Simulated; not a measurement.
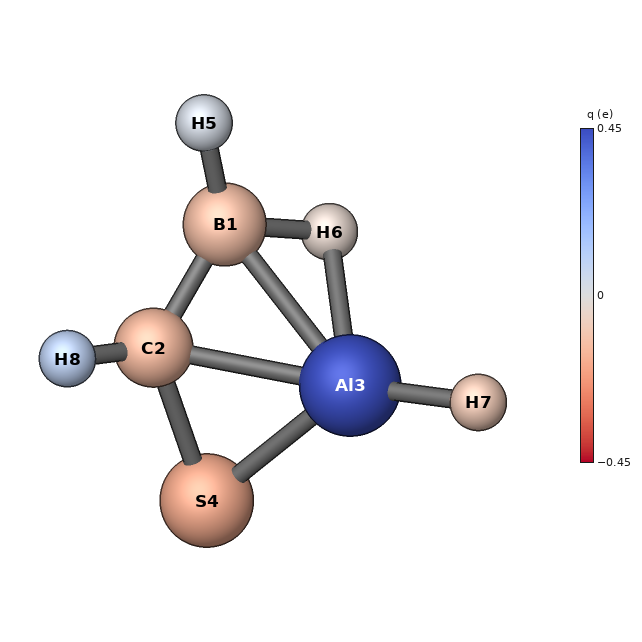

Atoms are coloured by their Mulliken charges. The computed structure is the end point of a PBE-D4/def2-SVP optimisation. No frequency run is at hand to confirm it as a minimum. Method: RKS PBE-D4/def2-SVP.

Give the Mulliken charges atom by atom.

| atom | value (e) |
| --- | --- |
| B1 | −0.12 |
| C2 | −0.14 |
| Al3 | 0.44 |
| S4 | −0.17 |
| H5 | 0.02 |
| H6 | −0.03 |
| H7 | −0.09 |
| H8 | 0.09 |

Mulliken values depend strongly on the basis set and can even reverse the polarity of a bond.

Timing: the run behind this (8 atoms in its input) took 28 s on 2 threads of Arm Neoverse V2. The host was shared, and the program was a development build.
